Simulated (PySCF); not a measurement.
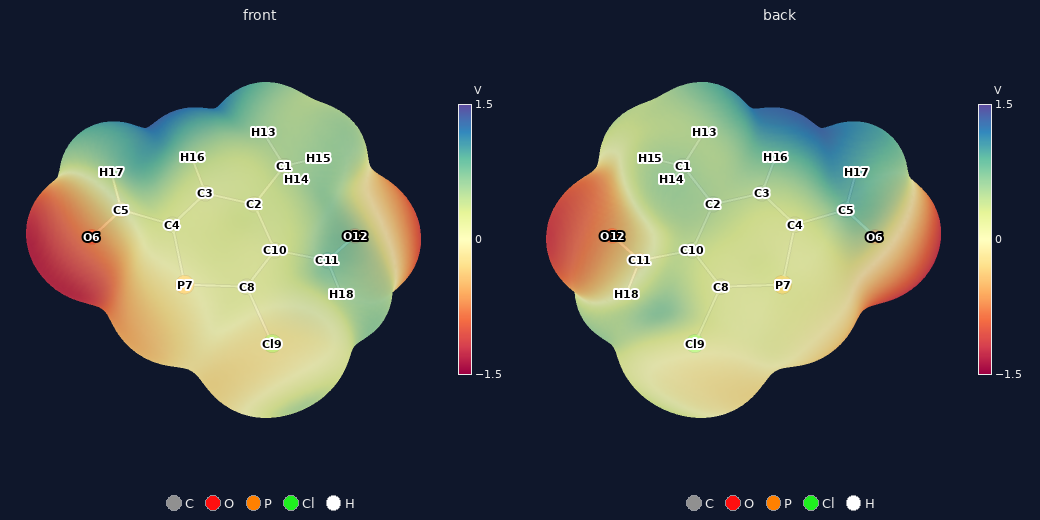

Figure 1: C$_{8}$H$_{6}$ClO$_{2}$P. The electrostatic potential painted on the density surface at 0.001 e/bohr³, seen from the front and from behind; red is negative and blue positive.

Geometry: GFN2-xTB.

The calculation used PySCF, PBE0/pcSseg-1, SCF density, gas phase, non-relativistic.

```xyz
18

C    -1.4053   -1.6465    0.3140
C    -0.4580   -0.5133    0.0985
C     0.8964   -0.8050    0.0217
C     1.9052    0.1218   -0.1857
C     3.3098   -0.2807   -0.2531
O     4.1961    0.5137   -0.4457
P     1.6902    1.8459   -0.4046
C    -0.0517    1.8767   -0.2511
Cl   -0.6598    3.4930   -0.4467
C    -0.9297    0.8144   -0.0238
C    -2.3738    1.1034    0.1127
O    -3.2667    0.2964    0.1393
H    -0.8623   -2.5778    0.4538
H    -2.0735   -1.7487   -0.5396
H    -2.0379   -1.4670    1.1816
H     1.1943   -1.8411    0.1298
H     3.5134   -1.3585   -0.1157
H    -2.5955    2.1795    0.2030
```

**Which sites attract a positive test charge, and which a negative one?**

A positive charge is drawn to the negative regions and a negative charge to the positive ones. The most negative region (about −1.3 V) lies over O6, the most positive (about +1.3 V) over H16 and H17. Cl9 shows a σ-hole: about +0.5 V at the tip opposite its bond, against about 0.0 V on its flanks. O6 is a likely acceptor of a hydrogen bond.

**How polar is the molecule by this calculation?**

Its dipole moment is 2.67 D.

Cost: the PBE0/pcSseg-1 NMR shielding run behind this (18 atoms in its input) took 77 s on one thread of Arm Neoverse V2, with a peak memory of 1.1 GiB. The host was shared, so the time is rough.
